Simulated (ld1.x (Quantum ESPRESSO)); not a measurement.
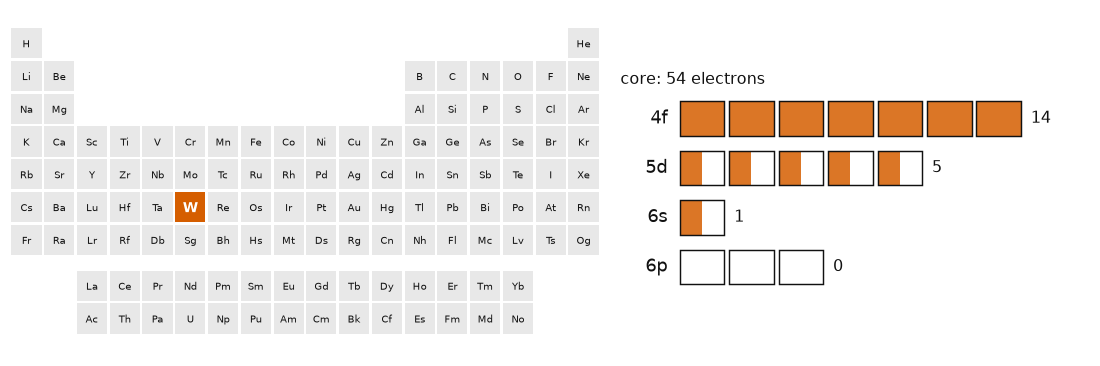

Left, the place of tungsten in the periodic table; right, the valence shells of the reference configuration: a box for each of the 2l + 1 orbitals, shaded by the share of the shell that is filled, with the electron count at the right.

## Pseudopotential generation for W (part 1 of 2)

Tungsten (W, Z = 74), core [Xe], reference valence 4f14 5d5 6s1 6p0, valence charge 20. Computed at this level: TM semilocal potential, PBE, scalar-relativistic, made with ld1.x (Quantum ESPRESSO) 7.5.

**Input file**
```
 &input
   title='W', zed=74., rel=1, dft='PBE', iswitch=3,
   config='[Xe] 4f14 5d5 6s1 6p0',
   nld=4, rlderiv=4.55, eminld=-4.0, emaxld=5.0, deld=0.02
 /
 &inputp
   pseudotype=1, tm=.true., lloc=1,
   nlcc=.true., new_core_ps=.true., rcore=0.80,
   file_pseudopw='W.pp', file_wfcaegen='ae.wfc', file_wfcncgen='nc.wfc'
 /
4
6S  1  0   1.00   0.00  2.18  2.18  0.0
5D  3  2   5.00   0.00  2.70  2.70  0.0
4F  4  3  14.00   0.00  0.80  0.80  0.0
6P  2  1   0.00   0.00  4.20  4.20  0.0
 &test
   configts(1)='4f14 5d5 6s1 6p0'
 /
```

**Input of the test run**
```
 &input
   title='W', zed=74., rel=1, dft='PBE', iswitch=2,
   config='[Xe] 4f14 5d5 6s1 6p0'
 /
 &test
   file_pseudo='W.pp', nconf=8,
   configts(1)='4f14 5d5 6s1 6p0',
   configts(2)='4f14 5d4 6s2 6p0',
   configts(3)='4f14 5d4 6s1 6p0',
   configts(4)='4f14 5d4 6s0 6p0',
   configts(5)='4f14 5d4 6s0 6p2',
   configts(6)='4f14 5d3 6s2 6p1',
   configts(7)='4f14 5d3 6s2 6p0',
   configts(8)='4f14 5d3 6s0 6p0'
 /
```

Command:
```bash
ld1.x < W.in > W.out
```

**Log**
```
     Program LD1 v.7.5
     --------------------------- All-electron run ----------------------------

     W
     scalar relativistic calculation

     atomic number is 74.00
     dft =PBE   lsd =0 sic =0 latt =0  beta=0.20 tr2=1.0E-14
     Exchange-correlation= PBE
                           (   1   4   3   4   0   0   0)
     mesh =1273 r(mesh) =  99.08072 a.u. xmin = -7.00 dx = 0.01250
     1 Ry =  13.60569312 eV, c = 137.03599908

     n l     nl                  e(Ry)          e(Ha)          e(eV)
     1 0     1S 1( 2.00)     -5107.8938     -2553.9469    -69496.4358
     2 0     2S 1( 2.00)      -881.4794      -440.7397    -11993.1382
     2 1     2P 1( 6.00)      -770.7921      -385.3960    -10487.1602
     3 0     3S 1( 2.00)      -202.9005      -101.4503     -2760.6021
     3 1     3P 1( 6.00)      -170.1276       -85.0638     -2314.7041
     4 0     4S 1( 2.00)       -41.7442       -20.8721      -567.9581
     4 1     4P 1( 6.00)       -30.9960       -15.4980      -421.7227
     3 2     3D 1(10.00)      -132.4603       -66.2301     -1802.2135
     5 0     5S 1( 2.00)        -5.6696        -2.8348       -77.1388
     5 1     5P 1( 6.00)        -3.0433        -1.5217       -41.4067
     4 2     4D 1(10.00)       -17.3796        -8.6898      -236.4612
     4 3     4F 1(14.00)        -2.2961        -1.1480       -31.2395
     5 2     5D 1( 5.00)        -0.2438        -0.1219        -3.3173
     6 0     6S 1( 1.00)        -0.3782        -0.1891        -5.1452
     6 1     6P 1( 0.00)        -0.0839        -0.0419        -1.1415

     final scf error:  3.6E-15 reached in  30 iterations

     Etot =  -32284.923063 Ry,  -16142.461532 Ha, -439258.755698 eV

     Ekin =   35580.292386 Ry,   17790.146193 Ha,  484094.539425 eV
     Encl =  -79842.377536 Ry,  -39921.188768 Ha,-1086310.886971 eV
     Eh   =   12622.723193 Ry,    6311.361597 Ha,  171740.898142 eV
     Exc  =    -645.561106 Ry,    -322.780553 Ha,   -8783.306294 eV

     normalization and overlap integrals

     s(1S/1S) =  1.000000  <r> =   0.0183  <r2> =    0.0005  r(max) =   0.0115
     s(2S/2S) =  1.000000  <r> =   0.0776  <r2> =    0.0071  r(max) =   0.0653
     s(2P/2P) =  1.000000  <r> =   0.0694  <r2> =    0.0059  r(max) =   0.0541
     s(3S/3S) =  1.000000  <r> =   0.2010  <r2> =    0.0462  r(max) =   0.1842
     s(3P/3P) =  1.000000  <r> =   0.2013  <r2> =    0.0470  r(max) =   0.1842
     s(4S/4S) =  1.000000  <r> =   0.4495  <r2> =    0.2281  r(max) =   0.4204
     s(4P/4P) =  1.000000  <r> =   0.4780  <r2> =    0.2599  r(max) =   0.4419
     s(3D/3D) =  1.000000  <r> =   0.1824  <r2> =    0.0390  r(max) =   0.1490
     s(5S/5S) =  1.000000  <r> =   1.0688  <r2> =    1.2844  r(max) =   0.9593
     s(5P/5P) =  1.000000  <r> =   1.2548  <r2> =    1.7888  r(max) =   1.0870
     s(4D/4D) =  1.000000  <r> =   0.5113  <r2> =    0.3030  r(max) =   0.4531
     s(4F/4F) =  1.000000  <r> =   0.6083  <r2> =    0.4657  r(max) =   0.4310
     s(5D/5D) =  1.000000  <r> =   2.1904  <r2> =    6.0035  r(max) =   1.5234
     s(6S/6S) =  1.000000  <r> =   3.2764  <r2> =   12.3222  r(max) =   2.7073
     s(6P/6P) =  1.000000  <r> =   5.1701  <r2> =   31.6499  r(max) =   3.9390

     ------------------------ End of All-electron run ------------------------

     --------------------- Generating NC pseudopotential ---------------------

      Generating local pot.: lloc=1, matching radius rcloc =   4.2000

      Computing core charge for nlcc:

       r > 0.81 : true rho core
      Core charge pseudized with two Bessel functions
      Integrated core pseudo-charge :  22.63

      Wfc   6S  rcut= 2.162  Using Troullier-Martins method

      Wfc   5D  rcut= 2.707  Using Troullier-Martins method

      Wfc   4F  rcut= 0.795  Using Troullier-Martins method

     ------------------- End of pseudopotential generation -------------------

     --------------------------- All-electron run ----------------------------

     W
     scalar relativistic calculation

     atomic number is 74.00
     dft =PBE   lsd =0 sic =0 latt =0  beta=0.20 tr2=1.0E-14
     Exchange-correlation= PBE
                           (   1   4   3   4   0   0   0)
     mesh =1273 r(mesh) =  99.08072 a.u. xmin = -7.00 dx = 0.01250
     1 Ry =  13.60569312 eV, c = 137.03599908

     n l     nl                  e(Ry)          e(Ha)          e(eV)
     1 0     1S 1( 2.00)     -5107.8938     -2553.9469    -69496.4358
     2 0     2S 1( 2.00)      -881.4794      -440.7397    -11993.1382
     2 1     2P 1( 6.00)      -770.7921      -385.3960    -10487.1602
     3 0     3S 1( 2.00)      -202.9005      -101.4503     -2760.6021
     3 1     3P 1( 6.00)      -170.1276       -85.0638     -2314.7041
     4 0     4S 1( 2.00)       -41.7442       -20.8721      -567.9581
     4 1     4P 1( 6.00)       -30.9960       -15.4980      -421.7227
     3 2     3D 1(10.00)      -132.4603       -66.2301     -1802.2135
     5 0     5S 1( 2.00)        -5.6696        -2.8348       -77.1388
     5 1     5P 1( 6.00)        -3.0433        -1.5217       -41.4067
     4 2     4D 1(10.00)       -17.3796        -8.6898      -236.4612
     4 3     4F 1(14.00)        -2.2961        -1.1480       -31.2395
     5 2     5D 1( 5.00)        -0.2438        -0.1219        -3.3173
     6 0     6S 1( 1.00)        -0.3782        -0.1891        -5.1452
     6 1     6P 1( 0.00)        -0.0839        -0.0419        -1.1415

     final scf error:  3.6E-15 reached in  30 iterations

     Etot =  -32284.923063 Ry,  -16142.461532 Ha, -439258.755698 eV

     Ekin =   35580.292386 Ry,   17790.146193 Ha,  484094.539425 eV
     Encl =  -79842.377536 Ry,  -39921.188768 Ha,-1086310.886971 eV
     Eh   =   12622.723193 Ry,    6311.361597 Ha,  171740.898142 eV
     Exc  =    -645.561106 Ry,    -322.780553 Ha,   -8783.306294 eV

     normalization and overlap integrals

     s(1S/1S) =  1.000000  <r> =   0.0183  <r2> =    0.0005  r(max) =   0.0115
     s(2S/2S) =  1.000000  <r> =   0.0776  <r2> =    0.0071  r(max) =   0.0653
     s(2P/2P) =  1.000000  <r> =   0.0694  <r2> =    0.0059  r(max) =   0.0541
     s(3S/3S) =  1.000000  <r> =   0.2010  <r2> =    0.0462  r(max) =   0.1842
     s(3P/3P) =  1.000000  <r> =   0.2013  <r2> =    0.0470  r(max) =   0.1842
     s(4S/4S) =  1.000000  <r> =   0.4495  <r2> =    0.2281  r(max) =   0.4204
     s(4P/4P) =  1.000000  <r> =   0.4780  <r2> =    0.2599  r(max) =   0.4419
     s(3D/3D) =  1.000000  <r> =   0.1824  <r2> =    0.0390  r(max) =   0.1490
     s(5S/5S) =  1.000000  <r> =   1.0688  <r2> =    1.2844  r(max) =   0.9593
     s(5P/5P) =  1.000000  <r> =   1.2548  <r2> =    1.7888  r(max) =   1.0870
     s(4D/4D) =  1.000000  <r> =   0.5113  <r2> =    0.3030  r(max) =   0.4531
     s(4F/4F) =  1.000000  <r> =   0.6083  <r2> =    0.4657  r(max) =   0.4310
     s(5D/5D) =  1.000000  <r> =   2.1904  <r2> =    6.0035  r(max) =   1.5234
     s(6S/6S) =  1.000000  <r> =   3.2764  <r2> =   12.3222  r(max) =   2.7073
     s(6P/6P) =  1.000000  <r> =   5.1701  <r2> =   31.6499  r(max) =   3.9390

     ------------------------ End of All-electron run ------------------------

     Computing logarithmic derivative in   4.54808
     Computing logarithmic derivative in   4.54808
     Computing the partial wave expansion
     R is outside the sphere for l=    0 j= 0.00
       no projector for channel:   1
     R is outside the sphere for l=    2 j= 0.00
     R is outside the sphere for l=    3 j= 0.00

     ---------------------- Testing the pseudopotential ----------------------

     W
     scalar relativistic calculation

     atomic number is 74.00   valence charge is 20.00
     dft =PBE   lsd =0 sic =0 latt =0  beta=0.20 tr2=1.0E-14
     mesh =1273 r(mesh) =  99.08072 xmin = -7.00 dx = 0.01250

     n l     nl             e AE (Ry)        e PS (Ry)    De AE-PS (Ry)
     4 3     4F   1(14.00)       -2.29606       -2.29598       -0.00008
     3 2     5D   1( 5.00)       -0.24382       -0.24382        0.00000
     1 0     6S   1( 1.00)       -0.37816       -0.37816       -0.00000
     2 1     6P   1( 0.00)       -0.08390       -0.08390        0.00000

     eps = 6.9E-15  iter =  7

     Etot =  -32284.923063 Ry,  -16142.461532 Ha, -439258.755698 eV
     Etotps =  -480.040971 Ry,    -240.020486 Ha,   -6531.290140 eV

     Ekin =     876.744142 Ry,     438.372071 Ha,   11928.711746 eV
     Encl =    -717.112920 Ry,    -358.556460 Ha,   -9756.818330 eV
     Ehrt =     391.603154 Ry,     195.801577 Ha,    5328.032343 eV
     Ecxc =    -125.910748 Ry,     -62.955374 Ha,   -1713.103002 eV
     (Ecc =     -60.609053 Ry,     -30.304526 Ha,    -824.628172 eV)
     Epseu=    -905.364599 Ry,    -452.682299 Ha,  -12318.112897 eV

     ---------------------- End of pseudopotential test ----------------------
```

**Output of the test run (extracts)**
```
     ---------------------- Testing the pseudopotential ----------------------

     W
     scalar relativistic calculation

     atomic number is 74.00   valence charge is 20.00
     dft =PBE   lsd =0 sic =0 latt =0  beta=0.20 tr2=1.0E-14
     mesh =1273 r(mesh) =  99.08072 xmin = -7.00 dx = 0.01250

     n l     nl             e AE (Ry)        e PS (Ry)    De AE-PS (Ry)
     4 3     4F   1(14.00)       -2.29606       -2.29598       -0.00008
     3 2     5D   1( 5.00)       -0.24382       -0.24382        0.00000
     1 0     6S   1( 1.00)       -0.37816       -0.37816       -0.00000
     2 1     6P   1( 0.00)       -0.08390       -0.08390        0.00000

     eps = 9.2E-15  iter = 23

     Etot =  -32284.923063 Ry,  -16142.461532 Ha, -439258.755698 eV
     Etotps =  -480.040968 Ry,    -240.020484 Ha,   -6531.290098 eV

     Ekin =     876.744144 Ry,     438.372072 Ha,   11928.711769 eV
     Encl =    -717.112922 Ry,    -358.556461 Ha,   -9756.818344 eV
     Ehrt =     391.603155 Ry,     195.801578 Ha,    5328.032358 eV
     Ecxc =    -125.910748 Ry,     -62.955374 Ha,   -1713.103003 eV
     (Ecc =     -60.609053 Ry,     -30.304526 Ha,    -824.628172 eV)
     Epseu=    -905.364597 Ry,    -452.682299 Ha,  -12318.112877 eV

     ---------------------- End of pseudopotential test ----------------------

     ---------------------- Testing the pseudopotential ----------------------

     W
     scalar relativistic calculation

     atomic number is 74.00   valence charge is 20.00
     dft =PBE   lsd =0 sic =0 latt =0  beta=0.20 tr2=1.0E-14
     mesh =1273 r(mesh) =  99.08072 xmin = -7.00 dx = 0.01250

     n l     nl             e AE (Ry)        e PS (Ry)    De AE-PS (Ry)
     4 3     4F   1(14.00)       -2.44067       -2.46055        0.01989  !
     3 2     5D   1( 4.00)       -0.32927       -0.33170        0.00243
     1 0     6S   1( 2.00)       -0.41988       -0.41868       -0.00119
     2 1     6P   1( 0.00)       -0.10005       -0.09854       -0.00151

     eps = 8.5E-15  iter = 23

     Etot =  -32285.036163 Ry,  -16142.518081 Ha, -439260.294494 eV
     Etotps =  -480.152636 Ry,    -240.076318 Ha,   -6532.809414 eV
     dEtot_ae =      -0.113099 Ry
     dEtot_ps =      -0.111668 Ry,   Delta E=      -0.001432 Ry

     Ekin =     875.605692 Ry,     437.802846 Ha,   11913.222348 eV
     Encl =    -714.609960 Ry,    -357.304980 Ha,   -9722.763822 eV
     Ehrt =     388.837099 Ry,     194.418549 Ha,    5290.398238 eV
     Ecxc =    -125.699609 Ry,     -62.849804 Ha,   -1710.230303 eV
     (Ecc =     -60.609053 Ry,     -30.304526 Ha,    -824.628172 eV)
     Epseu=    -904.285858 Ry,    -452.142929 Ha,  -12303.435875 eV

     ---------------------- End of pseudopotential test ----------------------

     ---------------------- Testing the pseudopotential ----------------------

     W
     scalar relativistic calculation

     atomic number is 74.00   valence charge is 20.00
     dft =PBE   lsd =0 sic =0 latt =0  beta=0.20 tr2=1.0E-14
     mesh =1273 r(mesh) =  99.08072 xmin = -7.00 dx = 0.01250

     n l     nl             e AE (Ry)        e PS (Ry)    De AE-PS (Ry)
     4 3     4F   1(14.00)       -2.99068       -3.00398        0.01330  !
     3 2     5D   1( 4.00)       -0.86192       -0.86502        0.00309
     1 0     6S   1( 1.00)       -0.89530       -0.89567        0.00038
     2 1     6P   1( 0.00)       -0.50053       -0.50071        0.00019

     eps = 1.7E-15  iter = 28

     Etot =  -32284.383265 Ry,  -16142.191633 Ha, -439251.411371 eV
     Etotps =  -479.500064 Ry,    -239.750032 Ha,   -6523.930719 eV
     dEtot_ae =       0.539798 Ry
     dEtot_ps =       0.540904 Ry,   Delta E=      -0.001106 Ry

     Ekin =     875.920639 Ry,     437.960319 Ha,   11917.507410 eV
     Encl =    -703.665646 Ry,    -351.832823 Ha,   -9573.858835 eV
     Ehrt =     378.259159 Ry,     189.129579 Ha,    5146.478032 eV
     Ecxc =    -125.339204 Ry,     -62.669602 Ha,   -1705.326743 eV
     (Ecc =     -60.609053 Ry,     -30.304526 Ha,    -824.628172 eV)
     Epseu=    -904.675012 Ry,    -452.337506 Ha,  -12308.730583 eV

     ---------------------- End of pseudopotential test ----------------------
```

(Continued in part 2.) Outcome of the run: generated; 4f isn't converged at 400 Ry in the Bessel test.

Timing: the run behind this took 2.1 s of wall time on one thread (processor not recorded).
